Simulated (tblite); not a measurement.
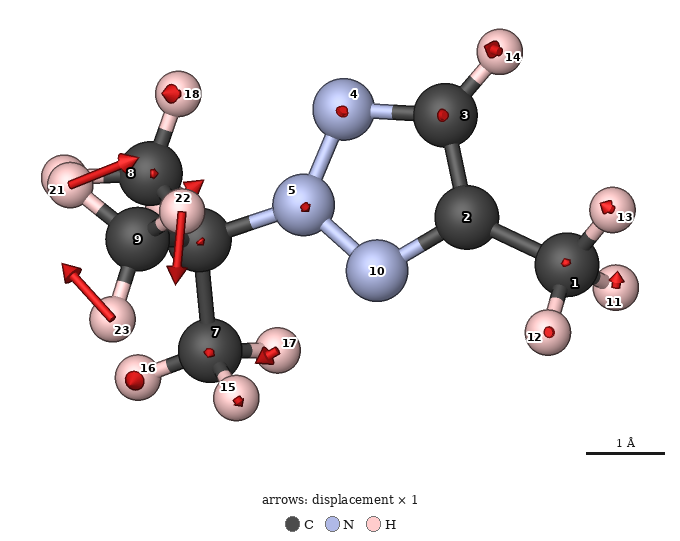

This is a relaxation of C7H13N3. The starting structure is drawn; red arrows show the displacements, at their true length. The two geometries are superimposed by the best rigid fit.

Style: ball-and-stick. Shown at a tilt.

Level of theory: GFN2-xTB geometry optimisation, gas phase (tblite). 

What did the optimiser do to the structure, and how much energy did it gain?

Answer. After 115 geometry steps the energy has fallen by 76.9 kJ/mol. The atom that moves furthest after the best rigid fit is an H atom (1.09 Å). Largest moves by element: H 1.09 Å, C 0.16 Å, N 0.15 Å. Near-neighbour distances that change, for instance: C–N 1.372 → 1.325 Å, C–C 1.368 → 1.400 Å, C–H 1.120 → 1.088 Å, C–C 1.508 → 1.532 Å. Bond angles that change, for instance: N–N–C 129.3° → 122.7°, N–N–N 108.9° → 114.8°, H–C–H 114.8° → 109.3°. Among other motions, torsion angles change about C–C by about 60°, C–C by about 30°.

Run time: the GFN2-xTB geometry optimisation behind this (23 atoms in its input) needed 0.77 s on one thread of Arm Neoverse V2, with a peak memory of 0.18 GiB. The host was shared with other jobs.
